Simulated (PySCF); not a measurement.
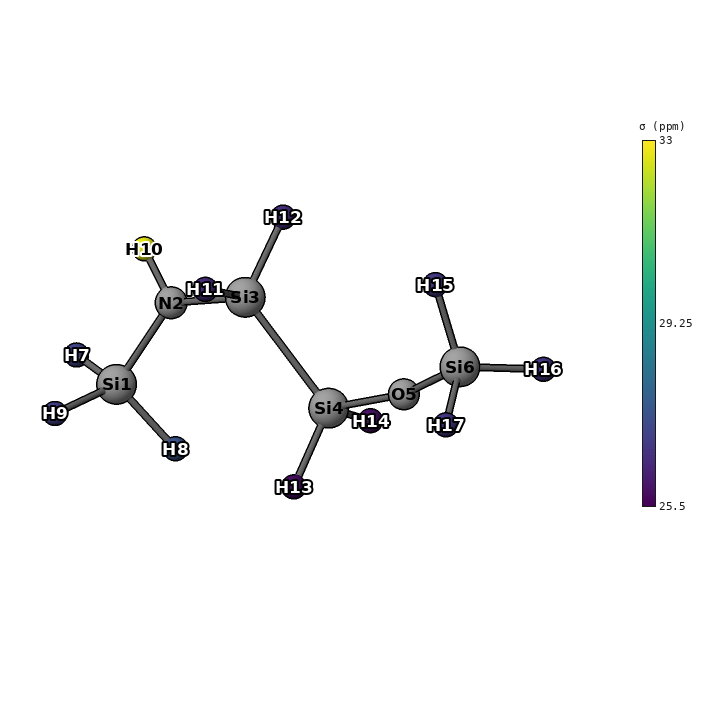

Atoms are coloured by their isotropic NMR shieldings (H only, the others grey). The computed structure is the end point of a GFN2-xTB optimisation. No frequency run is at hand to confirm it as a minimum. Level of theory: GIAO PBE0/pcSseg-1 NMR shielding, non-relativistic, gas phase (PySCF 2.14.0).

**Which H atom is the most shielded (lowest chemical shift)?**

H10 (32.65 ppm).

**Which H atom is the least shielded (highest chemical shift)?**

H13 (25.76 ppm).

**How wide is the range of H shifts?**

6.89 ppm.

List the isotropic NMR shieldings of the H atoms.

```json
{"atom": "H7", "σ (ppm)": "27.02"}
{"atom": "H8", "σ (ppm)": "27.45"}
{"atom": "H9", "σ (ppm)": "26.94"}
{"atom": "H10", "σ (ppm)": "32.65"}
{"atom": "H11", "σ (ppm)": "26.41"}
{"atom": "H12", "σ (ppm)": "26.49"}
{"atom": "H13", "σ (ppm)": "25.76"}
{"atom": "H14", "σ (ppm)": "25.86"}
{"atom": "H15", "σ (ppm)": "26.77"}
{"atom": "H16", "σ (ppm)": "26.65"}
{"atom": "H17", "σ (ppm)": "26.65"}
```

The geometry is semi-empirical. Around Si such bond lengths and angles can be off by a tenth of an ångström or more and by several degrees, and values that hang on the shape move with them.

The PBE0/pcSseg-1 NMR shielding run behind this (17 atoms in its input) took 50 s on one thread of Arm Neoverse N1, with a peak memory of 0.83 GiB. The host was shared, so the time is rough.
